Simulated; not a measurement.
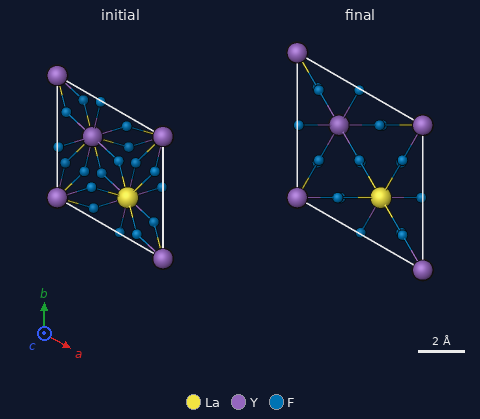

The structure of a crystal of LaYF6 (built on the MgTiF6-148 type type) before (left) and after (right) a relaxation, at one scale.

Style: ball-and-stick. Shown: the conventional cell (3 times the calculation's cell), along the c axis. Lengths and directions refer to the drawn axes.

Computed with an electronic-structure code, DFT, PBEsol, plane waves, PAW. Set-up: plane-wave cutoff 420 eV; k-point mesh 6 × 6 × 6; occupations fermi dirac; smearing width 0.03 eV; no spin polarisation; cell and atoms relaxed; force threshold 0.01 eV/Å; at most 120 steps.

> What changed between the two?

Over 26 accepted moves (35 points after the start) the energy falls by 1038 meV per atom. Largest force component: 2.7 eV/Å at the start, 0.00037 eV/Å at the end. Pressure: 69.09 GPa at the start and 0.00 GPa at the end. The line search rejected the trial steps at points 18, 23, 28 of the run, counted from 0. The SCF was repeated 6 times at an unchanged geometry on a basis and grid sized afresh for the cell, which shifted the energy by 36.6 meV per atom at most. The largest moves relative to the cell, 0.54 Å, are those of F atoms. Y and La stay in place. The volume changes by +60.7 %, with a = b 5.343 → 6.341 Å (+18.7 %), c 13.655 → 15.576 Å (+14.1 %). Some distances before and after: F–La 2.023 → 2.320 Å, F–Y 1.918 → 2.169 Å. Bond angles that change, for instance: La–F–Y 153.2° → 180.0°. Within 0.06 Å the space group is R-3 at the start and Fm-3m at the end; at a tighter tolerance it can be lower.

The PBEsol relaxation behind this (8 atoms in its input) took 2.4 min of wall time on 4 threads of Arm Neoverse V1, with a peak memory of 0.7 GiB. Command: `dft run input.yaml --threads 4 --pin off --max-ram 4608MiB --backend cpu --events-out ev --progress --plain --runs-dir out`. The host was shared, so the time is rough. The program was a development build.
